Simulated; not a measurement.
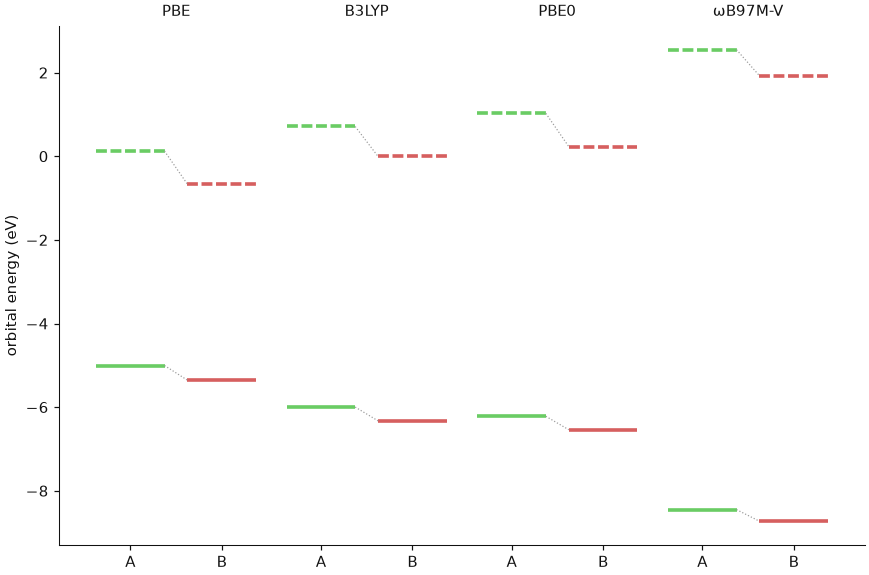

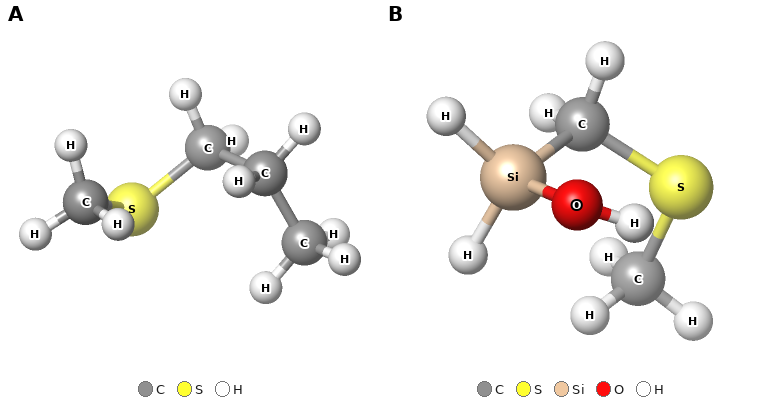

One change: A, C₄H₁₀S (SMILES CCCSC), becomes B, C₂H₈OSSi (SMILES CSC[SiH2]O). C₂H₅ on C is replaced by SiH₃O (bound through Si). HOMO (solid) and LUMO (dashed) computed in def2-TZVPP at PBE0-D4/def2-TZVP geometries, both minima by their frequencies, gas phase. Empty levels above zero depend strongly on the basis.

What does the change do to HOMO and LUMO?

Answer. PBE: the HOMO falls by 0.35 eV, the LUMO falls by 0.79 eV, and the separation goes from 5.13 to 4.69 eV. B3LYP: the HOMO falls by 0.33 eV, the LUMO falls by 0.72 eV, and the separation goes from 6.71 to 6.32 eV. PBE0: the HOMO falls by 0.32 eV, the LUMO falls by 0.79 eV, and the separation goes from 7.24 to 6.77 eV. ωB97M-V: the HOMO falls by 0.28 eV, the LUMO falls by 0.62 eV, and the separation goes from 11.00 to 10.65 eV.

Do the functionals agree on the effect?

Answer. They agree on the direction for both levels; the HOMO shift lies between −0.35 and −0.28 eV and the LUMO shift between −0.79 and −0.62 eV, while the separations themselves differ by up to 6.0 eV between functionals.

Known limits of this run: one conformer of each flexible molecule.
